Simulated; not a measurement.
# Run report: C7H11O, molecular dynamics (part 1 of 4)

The run: molecular dynamics of C7H11O (disordered cell, 38 atoms in the cell). Method and program: DFT PBE-D3(BJ), scalar-relativistic, plane waves, PAW, no spin polarisation.

One setting was made poor on purpose. It belongs to a series of runs on one base structure; here: dynamics from the last frame of the run before. Figures and captions count atoms from 1; the log counts them from 0 in places.

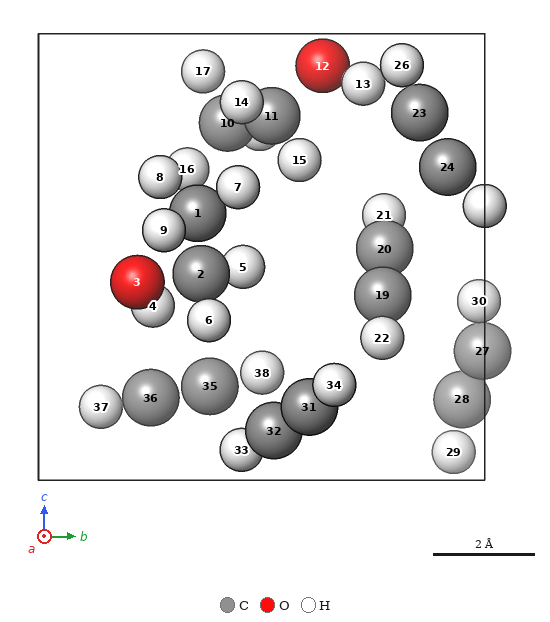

**Figure 1.** The input geometry (spheres-only view of the cell of the calculation, along the a axis; atoms are numbered from 1 in the order of the input).

**Input file**
```yaml
accuracy: low
crystal:
  lattice:
    - [8.909379, 0.0, 0.0]
    - [0.0, 8.909379, 0.0]
    - [0.0, 0.0, 8.909379]
  atoms:
    - { symbol: C, position: [0.9262177, 0.35679502, 0.59798639] }
    - { symbol: C, position: [0.82615425, 0.36462524, 0.46224719] }
    - { symbol: O, position: [0.74211047, 0.22166789, 0.44349914] }
    - { symbol: H, position: [0.65015122, 0.25620905, 0.39096645] }
    - { symbol: H, position: [0.75483071, 0.45859818, 0.47784514] }
    - { symbol: H, position: [0.89862761, 0.38212019, 0.3582689] }
    - { symbol: H, position: [0.9712301, 0.44724099, 0.65635356] }
    - { symbol: H, position: [0.87368014, 0.27281544, 0.67907416] }
    - { symbol: H, position: [1.02165174, 0.28119924, 0.5598884] }
    - { symbol: C, position: [0.44438542, 0.4238478, 0.80048562] }
    - { symbol: C, position: [0.58938428, 0.52271993, 0.81625236] }
    - { symbol: O, position: [0.55124463, 0.63682992, 0.92843093] }
    - { symbol: H, position: [0.59207668, 0.72772052, 0.88835563] }
    - { symbol: H, position: [0.68972674, 0.4556291, 0.84678575] }
    - { symbol: H, position: [0.62147952, 0.5850169, 0.71719709] }
    - { symbol: H, position: [0.45837226, 0.3337464, 0.69630727] }
    - { symbol: H, position: [0.43622752, 0.36880501, 0.91580638] }
    - { symbol: H, position: [0.34662824, 0.49582276, 0.78665025] }
    - { symbol: C, position: [0.58430792, 0.7714814, 0.41414968] }
    - { symbol: C, position: [0.49844411, 0.77590938, 0.51888769] }
    - { symbol: H, position: [0.41160673, 0.77422368, 0.59356314] }
    - { symbol: H, position: [0.65248281, 0.770433, 0.31883514] }
    - { symbol: C, position: [0.86654136, 0.854281, 0.82342296] }
    - { symbol: C, position: [0.85828809, 0.91707571, 0.70168095] }
    - { symbol: H, position: [0.84688046, 1.00006197, 0.61436453] }
    - { symbol: H, position: [0.89598891, 0.81441868, 0.92974527] }
    - { symbol: C, position: [0.07590035, -0.00492571, 0.2895656] }
    - { symbol: C, position: [0.01817817, -0.05064213, 0.18057591] }
    - { symbol: H, position: [-0.02907927, -0.06957332, 0.0628945] }
    - { symbol: H, position: [0.13404402, -0.01290311, 0.4010314] }
    - { symbol: C, position: [0.0241057, 0.60719528, 0.16390765] }
    - { symbol: C, position: [-0.0756853, 0.52746919, 0.1110791] }
    - { symbol: H, position: [-0.16632327, 0.45509931, 0.06775511] }
    - { symbol: H, position: [0.1027956, 0.6629622, 0.2132475] }
    - { symbol: C, position: [0.41662369, 0.38395197, 0.21011998] }
    - { symbol: C, position: [0.42364439, 0.25171133, 0.1847657] }
    - { symbol: H, position: [0.40654259, 0.1398202, 0.16414532] }
    - { symbol: H, position: [0.41312124, 0.50126369, 0.24085757] }
basis:
  ecutwfc: 420.0
kpoints:
  mp_grid: { grid: [1, 1, 1] }
hamiltonian:
  xc: pbe
  dispersion: d3bj
scf:
  occupations: { method: fermi_dirac, width: 0.05 }
  lower_state_search: "off"
  max_iter: 75
md:
  timestep: 0.5
  n_steps: 200
  ensemble: nvt_nose_hoover
  temperature: 500.0
  initial_velocities: zero
  seed: 351647
  nose_hoover: { tau: 100.0, chain_length: 1 }
  masses: [{ species: H, mass: 2.014 }]
```

Hardware: 1 thread of Intel Xeon @ 2.50GHz (Skylake/Cascade Lake), 16 GiB of memory available, shared host.

Command:
```bash
dft run input.yaml --threads 1 --pin off --max-ram 3072MiB --backend cpu --events-out ev --progress --plain --runs-dir out
```

**Log**
```
Warning: md: disabling space-group detection — thermal motion breaks the input geometry's symmetry, so no spatial operation reduces the k-mesh or symmetrises the density; time reversal is kept, so that k and −k are solved as one point where they differ and the mesh holds both, and exact exchange and, on two spinor components, a DFT+U term hold to it where the run has them: on two components no moment then forms, and a state that bears one, which a typed moment (crystal.atoms[].spin; refused beside efield: under a hybrid functional) reaches, can lie lower, under hf by electronvolts; crystal.symmetry.detect: false (a key that needs symmetry detection or time reversal refuses this as the deck is read) with time_reversal: false beside it drops time reversal too
Engine: dft, x86_64-unknown-linux-gnu
Pseudopotentials: kind: paw
Pseudopotential: C, paw, valence charge 4, recommended cutoff 420 eV (normal), C.paw
Pseudopotential: O, paw, valence charge 6, recommended cutoff 420 eV (normal), O.paw
Pseudopotential: H, paw, valence charge 1, recommended cutoff 420 eV (normal), H.paw
Functional definition: PBE
  parameter kappa = 0.804
  parameter beta = 0.06672455060314922
  exchange = pbe_x(kappa = kappa, mu = beta*pi^2/3)
  correlation = pbe_c(beta = beta)
Crystal: 38 atoms, lattice volume = 707.200 Å³
Basis set: ecut = 420 eV, 13805 PW (Γ), exchange–correlation on 120×120×120 points (8 copies of the dense FFT grid, shifted against one another)
Bands: 83, of which v1, the nominal top of the filled ones, is band 45 counted from 1 (44 counted from 0)
Symmetry: 1 space group operations
k-points: 1
Non-local potential: C, projectors of the file, l = 0: 2, l = 1: 2, l = 2: 1
Non-local potential: O, projectors of the file, l = 0: 2, l = 1: 2, l = 2: 1
Non-local potential: H, projectors of the file, l = 0: 2, l = 1: 1
PAW form: soft (Blöchl's): semilocal exchange-correlation on the pseudo side does not see the compensation charge
PAW one-centre angular grid: C, 110 points (default); XC on 64 Gauss nodes
PAW one-centre angular grid: O, 110 points (default); XC on 64 Gauss nodes
PAW one-centre angular grid: H, 110 points (default); XC on 64 Gauss nodes
Initial density: superposition of atomic densities (neutral atoms: chi_scale 0, normalization atom), corrected by the library's trained network
Initial wavefunctions: pseudopotential atomic-orbital guess
Functional: x = pbe(κ = 0.804, μ = 0.2195149727645171), c = pbe(β = 0.06672455060314922)
SCF iter   1: F=—  HF=-4986.766005 eV  |F-HF|=—  |Δ(HF+E_count)|=         —  Δρ=3.10e-3  dr2=1.09e-1  ethr=1.77e-3  ⟨swp⟩=6.0  Hψ=394  notcnv=0  defer=13
preconditioner: auto → Resta (q_TF=auto, 1.935 Å⁻¹)  ε∞=2.0  [insulator: Δε(μ)=4.848 eV  Ē_g=12.811 eV  σ=0.050 eV  W_gap=1.00  n_scr=80 (ndim 8)  ℏωp=12.9 eV  f_vac=0.397  D(μ)=0.00/eV (n_scr^D=0)  ε∞_Penn≈2.0]
SCF iter   2: F=—  HF=-4986.763656 eV  |F-HF|=—  |Δ(HF+E_count)|=   2.35e-3  Δρ=1.60e-3  dr2=2.92e-2  ethr=1.22e-4  ⟨swp⟩=3.0  Hψ=140  notcnv=0  defer=30
SCF iter   3: F=—  HF=-4986.772745 eV  |F-HF|=—  |Δ(HF+E_count)|=   9.09e-3  Δρ=1.26e-3  dr2=1.92e-2  ethr=3.24e-5  ⟨swp⟩=2.0  Hψ=104  notcnv=0  defer=30
SCF iter   4: F=—  HF=-4986.771099 eV  |F-HF|=—  |Δ(HF+E_count)|=   1.65e-3  Δρ=3.36e-4  dr2=1.52e-3  ethr=2.13e-5  ⟨swp⟩=2.0  Hψ=102  notcnv=0  defer=30
SCF iter   5: F=—  HF=-4986.770998 eV  |F-HF|=—  |Δ(HF+E_count)|=   1.00e-4  Δρ=1.22e-4  dr2=1.77e-4  ethr=1.69e-6  ⟨swp⟩=2.0  Hψ=98  notcnv=0  defer=30
SCF iter   6: F=—  HF=-4986.770979 eV  |F-HF|=—  |Δ(HF+E_count)|=   1.99e-5  Δρ=9.80e-5  dr2=9.57e-5  ethr=1.97e-7  ⟨swp⟩=2.0  Hψ=95  notcnv=0  defer=30
SCF iter   7: F=—  HF=-4986.770941 eV  |F-HF|=—  |Δ(HF+E_count)|=   3.71e-5  Δρ=2.22e-5  dr2=4.12e-6  ethr=1.06e-7  ⟨swp⟩=2.0  Hψ=93  notcnv=0  defer=30
SCF iter   8: F=—  HF=-4986.770886 eV  |F-HF|=—  |Δ(HF+E_count)|=   5.50e-5  Δρ=9.91e-6  dr2=8.08e-7  ethr=4.57e-9  ⟨swp⟩=2.0  Hψ=112  notcnv=0  defer=30
SCF iter   9: F=—  HF=-4986.770887 eV  |F-HF|=—  |Δ(HF+E_count)|=   1.15e-7  Δρ=4.07e-6  dr2=1.42e-7  ethr=8.98e-10  ⟨swp⟩=2.0  Hψ=98  notcnv=0  defer=30
SCF iter  10: F=-4986.770887 eV  HF=-4986.770887 eV  |F-HF|=2.38e-9  |Δ(HF+E_count)|=   3.60e-8  Δρ=1.48e-6  dr2=2.14e-8  ethr=4.22e-11  ⟨swp⟩=4.0  Hψ=211  notcnv=0
SCF 1 converged in 10 iterations: F = -4986.770887 eV  dr2 = 2.14e-8
  greatest PAW one-centre occupation: 0.866 electrons in one spin orbital (limit 2), on the O atom at site 11 (counted from 0), in its partial waves of l = 0
md step     0: t =     0.00 fs  T =     0.0 K  F+E_penalty+E_count = -4986.77088664 eV  E_kin = 0.000000 eV  conserved = -4986.77088664 eV  (10 SCF iters)
Initial density: handed on by an earlier stage of this run
Initial wavefunctions: those handed on with the density
iter 1 solved again at ethr=5.78e-7 eV; its pass at ethr=3.10e-3 eV (dr2=5.20e-4 eV) is discarded
SCF iter   1: F=—  HF=-4986.836648 eV  |F-HF|=—  |Δ(HF+E_count)|=         —  Δρ=2.94e-4  dr2=5.18e-4  ethr=5.78e-7  ⟨swp⟩=3.0  Hψ=350  notcnv=0
preconditioner: auto → Resta (q_TF=auto, 1.935 Å⁻¹)  ε∞=2.0  [insulator: Δε(μ)=4.698 eV  Ē_g=12.767 eV  σ=0.050 eV  W_gap=1.00  n_scr=80 (ndim 8)  ℏωp=12.9 eV  f_vac=0.402  D(μ)=0.00/eV (n_scr^D=0)  ε∞_Penn≈2.0  vacuum switching on, ρ_ref=1.2e-2 e/Å³]
SCF iter   2: F=—  HF=-4986.836562 eV  |F-HF|=—  |Δ(HF+E_count)|=   8.61e-5  Δρ=1.68e-4  dr2=2.07e-4  ethr=5.76e-7  ⟨swp⟩=2.0  Hψ=120  notcnv=0
SCF iter   3: F=—  HF=-4986.836527 eV  |F-HF|=—  |Δ(HF+E_count)|=   3.54e-5  Δρ=7.61e-5  dr2=2.13e-5  ethr=2.30e-7  ⟨swp⟩=2.0  Hψ=120  notcnv=0
SCF iter   4: F=—  HF=-4986.836483 eV  |F-HF|=—  |Δ(HF+E_count)|=   4.41e-5  Δρ=2.16e-5  dr2=1.72e-6  ethr=2.37e-8  ⟨swp⟩=2.0  Hψ=115  notcnv=0
SCF iter   5: F=—  HF=-4986.836482 eV  |F-HF|=—  |Δ(HF+E_count)|=   1.57e-7  Δρ=5.35e-6  dr2=1.57e-7  ethr=1.91e-9  ⟨swp⟩=2.0  Hψ=126  notcnv=0
SCF iter   6: F=-4986.836482 eV  HF=-4986.836482 eV  |F-HF|=4.43e-10  |Δ(HF+E_count)|=   3.47e-9  Δρ=1.87e-6  dr2=2.00e-8  ethr=4.22e-11  ⟨swp⟩=4.0  Hψ=211  notcnv=0
SCF 2 converged in 6 iterations: F = -4986.836482 eV  dr2 = 2.00e-8
md step     1: t =     0.50 fs  T =    13.5 K  F+E_penalty+E_count = -4986.83648236 eV  E_kin = 0.064516 eV  conserved = -4986.77196772 eV  (6 SCF iters)
[... from here on the SCF iterations and repeated set-up lines of each step are left out, up to the last step ...]
md step     2: t =     1.00 fs  T =    50.5 K  F+E_penalty+E_count = -4987.01646318 eV  E_kin = 0.241707 eV  conserved = -4986.77476995 eV  (7 SCF iters)
md step     3: t =     1.50 fs  T =   102.2 K  F+E_penalty+E_count = -4987.26695432 eV  E_kin = 0.488748 eV  conserved = -4986.77826431 eV  (8 SCF iters)
md step     4: t =     2.00 fs  T =   157.1 K  F+E_penalty+E_count = -4987.53247790 eV  E_kin = 0.751209 eV  conserved = -4986.78142566 eV  (8 SCF iters)
md step     5: t =     2.50 fs  T =   204.6 K  F+E_penalty+E_count = -4987.76188028 eV  E_kin = 0.978586 eV  conserved = -4986.78361822 eV  (4 SCF iters)
md step     6: t =     3.00 fs  T =   237.3 K  F+E_penalty+E_count = -4987.91881505 eV  E_kin = 1.134752 eV  conserved = -4986.78462143 eV  (3 SCF iters)
md step     7: t =     3.50 fs  T =   251.4 K  F+E_penalty+E_count = -4987.98589715 eV  E_kin = 1.202267 eV  conserved = -4986.78447883 eV  (4 SCF iters)
md step     8: t =     4.00 fs  T =   247.2 K  F+E_penalty+E_count = -4987.96449700 eV  E_kin = 1.182309 eV  conserved = -4986.78336301 eV  (4 SCF iters)
md step     9: t =     4.50 fs  T =   228.4 K  F+E_penalty+E_count = -4987.87215738 eV  E_kin = 1.092151 eV  conserved = -4986.78152129 eV  (3 SCF iters)
md step    10: t =     5.00 fs  T =   200.9 K  F+E_penalty+E_count = -4987.73848652 eV  E_kin = 0.961052 eV  conserved = -4986.77928376 eV  (8 SCF iters)
md step    11: t =     5.50 fs  T =   172.4 K  F+E_penalty+E_count = -4987.59963347 eV  E_kin = 0.824742 eV  conserved = -4986.77705737 eV  (4 SCF iters)
md step    12: t =     6.00 fs  T =   150.3 K  F+E_penalty+E_count = -4987.49160902 eV  E_kin = 0.718812 eV  conserved = -4986.77526304 eV  (4 SCF iters)
md step    13: t =     6.50 fs  T =   140.5 K  F+E_penalty+E_count = -4987.44343029 eV  E_kin = 0.671940 eV  conserved = -4986.77425085 eV  (3 SCF iters)
md step    14: t =     7.00 fs  T =   146.4 K  F+E_penalty+E_count = -4987.47149770 eV  E_kin = 0.700349 eV  conserved = -4986.77422444 eV  (3 SCF iters)
md step    15: t =     7.50 fs  T =   168.2 K  F+E_penalty+E_count = -4987.57633806 eV  E_kin = 0.804581 eV  conserved = -4986.77520458 eV  (4 SCF iters)
md step    16: t =     8.00 fs  T =   202.7 K  F+E_penalty+E_count = -4987.74232186 eV  E_kin = 0.969225 eV  conserved = -4986.77701336 eV  (4 SCF iters)
md step    17: t =     8.50 fs  T =   243.8 K  F+E_penalty+E_count = -4987.94063019 eV  E_kin = 1.165867 eV  conserved = -4986.77927553 eV  (4 SCF iters)
md step    18: t =     9.00 fs  T =   284.2 K  F+E_penalty+E_count = -4988.13528480 eV  E_kin = 1.359041 eV  conserved = -4986.78149198 eV  (3 SCF iters)
md step    19: t =     9.50 fs  T =   316.5 K  F+E_penalty+E_count = -4988.29099795 eV  E_kin = 1.513926 eV  conserved = -4986.78318888 eV  (3 SCF iters)
md step    20: t =    10.00 fs  T =   335.3 K  F+E_penalty+E_count = -4988.38068917 eV  E_kin = 1.603738 eV  conserved = -4986.78403940 eV  (8 SCF iters)
md step    21: t =    10.50 fs  T =   337.7 K  F+E_penalty+E_count = -4988.39078922 eV  E_kin = 1.615009 eV  conserved = -4986.78389753 eV  (4 SCF iters)
md step    22: t =    11.00 fs  T =   324.1 K  F+E_penalty+E_count = -4988.32363641 eV  E_kin = 1.550010 eV  conserved = -4986.78278174 eV  (5 SCF iters)
md step    23: t =    11.50 fs  T =   298.3 K  F+E_penalty+E_count = -4988.19716031 eV  E_kin = 1.426453 eV  conserved = -4986.78086494 eV  (4 SCF iters)
md step    24: t =    12.00 fs  T =   266.5 K  F+E_penalty+E_count = -4988.04190612 eV  E_kin = 1.274484 eV  conserved = -4986.77851679 eV  (3 SCF iters)
md step    25: t =    12.50 fs  T =   236.4 K  F+E_penalty+E_count = -4987.89487648 eV  E_kin = 1.130500 eV  conserved = -4986.77633315 eV  (4 SCF iters)
md step    26: t =    13.00 fs  T =   214.9 K  F+E_penalty+E_count = -4987.79008567 eV  E_kin = 1.027838 eV  conserved = -4986.77500679 eV  (3 SCF iters)
md step    27: t =    13.50 fs  T =   206.3 K  F+E_penalty+E_count = -4987.74798699 eV  E_kin = 0.986517 eV  conserved = -4986.77500645 eV  (4 SCF iters)
md step    28: t =    14.00 fs  T =   210.5 K  F+E_penalty+E_count = -4987.76852068 eV  E_kin = 1.006583 eV  conserved = -4986.77627260 eV  (4 SCF iters)
md step    29: t =    14.50 fs  T =   223.5 K  F+E_penalty+E_count = -4987.83208759 eV  E_kin = 1.069064 eV  conserved = -4986.77822031 eV  (4 SCF iters)
md step    30: t =    15.00 fs  T =   239.3 K  F+E_penalty+E_count = -4987.90834322 eV  E_kin = 1.144418 eV  conserved = -4986.78007125 eV  (8 SCF iters)
md step    31: t =    15.50 fs  T =   251.7 K  F+E_penalty+E_count = -4987.96805593 eV  E_kin = 1.204018 eV  conserved = -4986.78122225 eV  (4 SCF iters)
md step    32: t =    16.00 fs  T =   257.1 K  F+E_penalty+E_count = -4987.99254789 eV  E_kin = 1.229421 eV  conserved = -4986.78141624 eV  (4 SCF iters)
md step    33: t =    16.50 fs  T =   254.4 K  F+E_penalty+E_count = -4987.97795205 eV  E_kin = 1.216657 eV  conserved = -4986.78072633 eV  (4 SCF iters)
md step    34: t =    17.00 fs  T =   245.8 K  F+E_penalty+E_count = -4987.93431748 eV  E_kin = 1.175426 eV  conserved = -4986.77946762 eV  (3 SCF iters)
md step    35: t =    17.50 fs  T =   235.1 K  F+E_penalty+E_count = -4987.88077344 eV  E_kin = 1.124374 eV  conserved = -4986.77810587 eV  (4 SCF iters)
md step    36: t =    18.00 fs  T =   226.6 K  F+E_penalty+E_count = -4987.83824442 eV  E_kin = 1.083923 eV  conserved = -4986.77714248 eV  (3 SCF iters)
md step    37: t =    18.50 fs  T =   223.5 K  F+E_penalty+E_count = -4987.82170562 eV  E_kin = 1.068700 eV  conserved = -4986.77694264 eV  (3 SCF iters)
md step    38: t =    19.00 fs  T =   226.3 K  F+E_penalty+E_count = -4987.83460865 eV  E_kin = 1.082123 eV  conserved = -4986.77756802 eV  (4 SCF iters)
md step    39: t =    19.50 fs  T =   233.2 K  F+E_penalty+E_count = -4987.86788949 eV  E_kin = 1.115439 eV  conserved = -4986.77873279 eV  (4 SCF iters)
md step    40: t =    20.00 fs  T =   240.8 K  F+E_penalty+E_count = -4987.90423319 eV  E_kin = 1.151854 eV  conserved = -4986.77992912 eV  (8 SCF iters)
md step    41: t =    20.50 fs  T =   245.5 K  F+E_penalty+E_count = -4987.92573606 eV  E_kin = 1.173960 eV  conserved = -4986.78065706 eV  (4 SCF iters)
md step    42: t =    21.00 fs  T =   244.9 K  F+E_penalty+E_count = -4987.92144460 eV  E_kin = 1.171050 eV  conserved = -4986.78064719 eV  (4 SCF iters)
md step    43: t =    21.50 fs  T =   239.0 K  F+E_penalty+E_count = -4987.89148888 eV  E_kin = 1.143167 eV  conserved = -4986.77995765 eV  (4 SCF iters)
md step    44: t =    22.00 fs  T =   230.1 K  F+E_penalty+E_count = -4987.84631605 eV  E_kin = 1.100401 eV  conserved = -4986.77892148 eV  (3 SCF iters)
md step    45: t =    22.50 fs  T =   221.2 K  F+E_penalty+E_count = -4987.80173916 eV  E_kin = 1.058106 eV  conserved = -4986.77798697 eV  (4 SCF iters)
md step    46: t =    23.00 fs  T =   215.4 K  F+E_penalty+E_count = -4987.77221492 eV  E_kin = 1.030390 eV  conserved = -4986.77751130 eV  (4 SCF iters)
md step    47: t =    23.50 fs  T =   214.3 K  F+E_penalty+E_count = -4987.76539183 eV  E_kin = 1.024811 eV  conserved = -4986.77760848 eV  (3 SCF iters)
md step    48: t =    24.00 fs  T =   217.6 K  F+E_penalty+E_count = -4987.78027418 eV  E_kin = 1.040560 eV  conserved = -4986.77811895 eV  (4 SCF iters)
md step    49: t =    24.50 fs  T =   223.8 K  F+E_penalty+E_count = -4987.80942371 eV  E_kin = 1.070535 eV  conserved = -4986.77873071 eV  (4 SCF iters)
md step    50: t =    25.00 fs  T =   231.2 K  F+E_penalty+E_count = -4987.84341538 eV  E_kin = 1.105586 eV  conserved = -4986.77918247 eV  (8 SCF iters)
md step    51: t =    25.50 fs  T =   238.0 K  F+E_penalty+E_count = -4987.87465507 eV  E_kin = 1.138184 eV  conserved = -4986.77941308 eV  (4 SCF iters)
md step    52: t =    26.00 fs  T =   243.3 K  F+E_penalty+E_count = -4987.89840135 eV  E_kin = 1.163445 eV  conserved = -4986.77955826 eV  (4 SCF iters)
md step    53: t =    26.50 fs  T =   246.2 K  F+E_penalty+E_count = -4987.91099378 eV  E_kin = 1.177512 eV  conserved = -4986.77980154 eV  (4 SCF iters)
md step    54: t =    27.00 fs  T =   245.8 K  F+E_penalty+E_count = -4987.90744133 eV  E_kin = 1.175338 eV  conserved = -4986.78018012 eV  (3 SCF iters)
md step    55: t =    27.50 fs  T =   240.5 K  F+E_penalty+E_count = -4987.88111022 eV  E_kin = 1.150449 eV  conserved = -4986.78050429 eV  (4 SCF iters)
md step    56: t =    28.00 fs  T =   229.5 K  F+E_penalty+E_count = -4987.82664252 eV  E_kin = 1.097761 eV  conserved = -4986.78046193 eV  (4 SCF iters)
md step    57: t =    28.50 fs  T =   212.9 K  F+E_penalty+E_count = -4987.74460904 eV  E_kin = 1.018031 eV  conserved = -4986.77982044 eV  (4 SCF iters)
md step    58: t =    29.00 fs  T =   192.6 K  F+E_penalty+E_count = -4987.64492403 eV  E_kin = 0.921133 eV  conserved = -4986.77858588 eV  (4 SCF iters)
md step    59: t =    29.50 fs  T =   172.7 K  F+E_penalty+E_count = -4987.54661583 eV  E_kin = 0.825794 eV  conserved = -4986.77704078 eV  (3 SCF iters)
md step    60: t =    30.00 fs  T =   157.9 K  F+E_penalty+E_count = -4987.47339553 eV  E_kin = 0.755272 eV  conserved = -4986.77565775 eV  (8 SCF iters)
md step    61: t =    30.50 fs  T =   152.7 K  F+E_penalty+E_count = -4987.44640043 eV  E_kin = 0.730273 eV  conserved = -4986.77492376 eV  (4 SCF iters)
md step    62: t =    31.00 fs  T =   159.3 K  F+E_penalty+E_count = -4987.47675130 eV  E_kin = 0.761691 eV  conserved = -4986.77514916 eV  (4 SCF iters)
md step    63: t =    31.50 fs  T =   176.9 K  F+E_penalty+E_count = -4987.56081830 eV  E_kin = 0.845993 eV  conserved = -4986.77633456 eV  (4 SCF iters)
md step    64: t =    32.00 fs  T =   201.8 K  F+E_penalty+E_count = -4987.68020911 eV  E_kin = 0.965189 eV  conserved = -4986.77815941 eV  (3 SCF iters)
md step    65: t =    32.50 fs  T =   228.3 K  F+E_penalty+E_count = -4987.80670886 eV  E_kin = 1.091638 eV  conserved = -4986.78009056 eV  (4 SCF iters)
md step    66: t =    33.00 fs  T =   250.1 K  F+E_penalty+E_count = -4987.91054956 eV  E_kin = 1.196138 eV  conserved = -4986.78155476 eV  (4 SCF iters)
automatic band count: iteration 1 solves 57 bands in place of 83: the levels show a gap, and the empty bands left out lie too high to hold charge; the band table lists the bands solved (type scf.n_extra_bands for more)
preconditioner: auto → Resta (q_TF=auto, 1.935 Å⁻¹)  ε∞=2.4  [insulator: Δε(μ)=4.733 eV  Ē_g=10.817 eV  σ=0.050 eV  W_gap=1.00  n_scr=80 (ndim 8)  ℏωp=12.9 eV  f_vac=0.397  D(μ)=0.00/eV (n_scr^D=0)  ε∞_Penn≈2.4  vacuum switching on, ρ_ref=8.5e-3 e/Å³]
md step    67: t =    33.50 fs  T =   262.7 K  F+E_penalty+E_count = -4987.96929507 eV  E_kin = 1.256623 eV  conserved = -4986.78212253 eV  (4 SCF iters)
```

Run time: the PBE-D3(BJ) dynamics run behind this (38 atoms in its input) took 9.1 min of wall time on one thread of Intel Xeon Platinum 8259CL (Skylake/Cascade Lake). The machine was shared, and the program was a development build.
